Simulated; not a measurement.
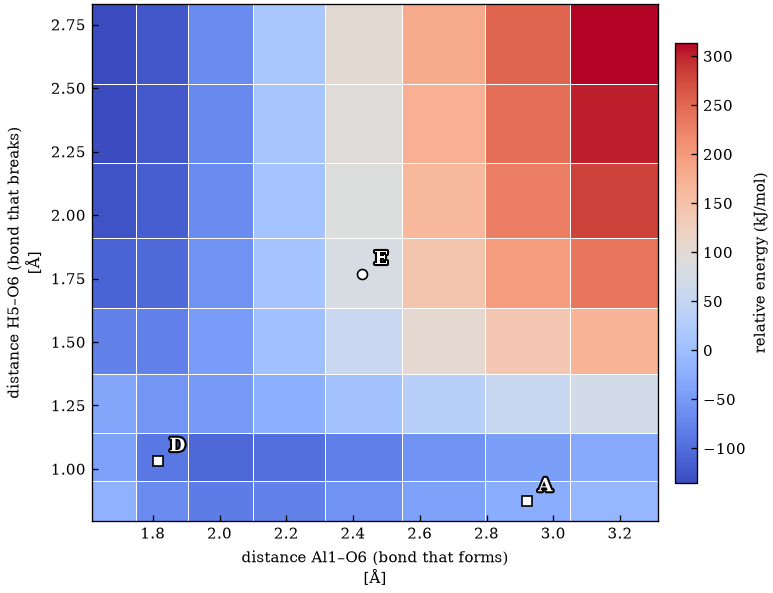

The reacting system CH₆AlClO (fragments CH₄AlCl + H₂O where the first distance is long, CH₄AlClO + H₂ where the second is long). First axis: distance Al1–O6 (bond that forms). Second axis: distance H5–O6 (bond that breaks). Relaxed at each point: all other coordinates. The scan uses an 8 × 8 grid. Points are written as (first, second). All energies are given in kJ/mol relative to a guessed transition structure relaxed with its forming and breaking bonds held. Energies and slopes of some neighbouring points disagree (a jump in structure or state, or too coarse a mesh). The reference is spin-restricted, so regions where a bond is pulled apart into radicals lie too high. Theory: RKS r2SCAN-D4/def2-SVP.

The picture shows one coloured cell a grid point, lettered points.

> Rank the lettered points by energy, lowest first.

D (−88 kJ/mol), A (−25 kJ/mol), E (79 kJ/mol).

Time and hardware: the run behind this (10 atoms in its input) needed 25 min on one thread of Intel Xeon Platinum 8375C (Ice Lake). The host was shared with other jobs. The program was a development build.
